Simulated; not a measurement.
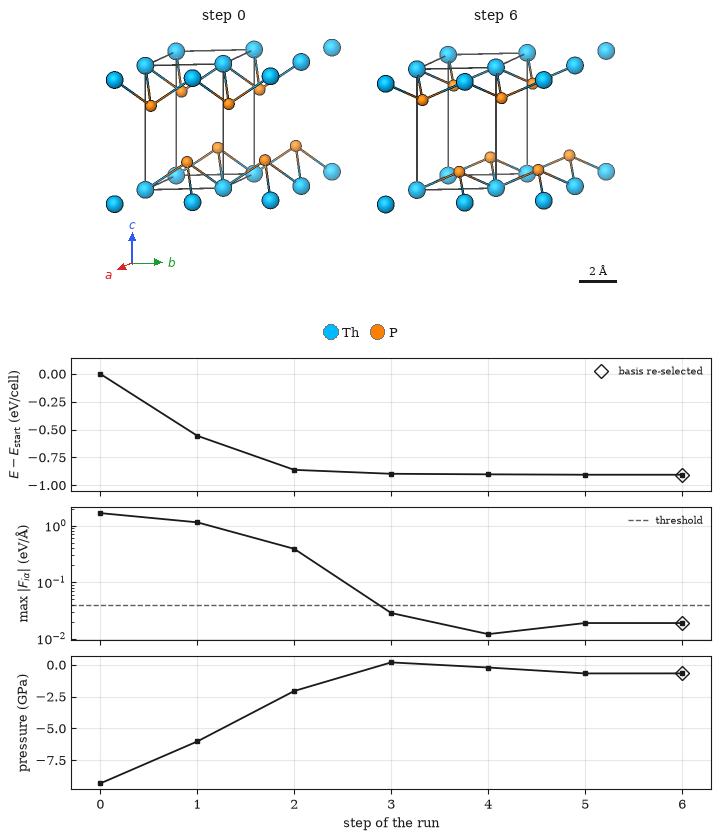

First and last geometry of a relaxation of a crystal of ThP₂ (built on the CdI2 type) (coarse preliminary run), with the history of the run. A ball-and-stick model of the cell of the calculation, repeated 2 × 2 × 1 with one cell outlined, seen slightly off an axis.

Computed with an electronic-structure code, DFT PBEsol, scalar-relativistic, plane waves, PAW. Settings: plane-wave cutoff 420 eV; k-point mesh 6 × 6 × 4; occupations gaussian; smearing width 0.05 eV; no spin polarisation; cell relaxed at fixed volume; force threshold 0.04 eV/Å; at most 40 steps.

**Did the run converge, and what did it change?**

It converged. The largest moves relative to the cell, 0.49 Å, are those of P atoms. Th stays in place. The drawn cell changes at constant volume: a = b 4.333 → 4.393 Å (+1.4 %), c 6.989 → 6.798 Å (−2.7 %). Among the contacts that change: P–Th 3.059 → 2.817 Å. Bond angles that change, for instance: P–Th–P 89.8° → 77.5°, Th–P–Th 90.2° → 102.5°, P–Th–P 90.2° → 102.5°. The space group stays P-3m1 (No. 164). The energy falls by 0.905 eV per cell of the calculation in 5 accepted moves (6 points after the start). Largest force component: 1.7 eV/Å at the start, 0.019 eV/Å at the end. The pressure goes from −9.32 to −0.67 GPa. The SCF was repeated once at an unchanged geometry on a basis and grid sized afresh for the cell, which shifted the energy by 0.1 meV per cell of the calculation at most. The run took roughly 60 core-seconds on a shared host.
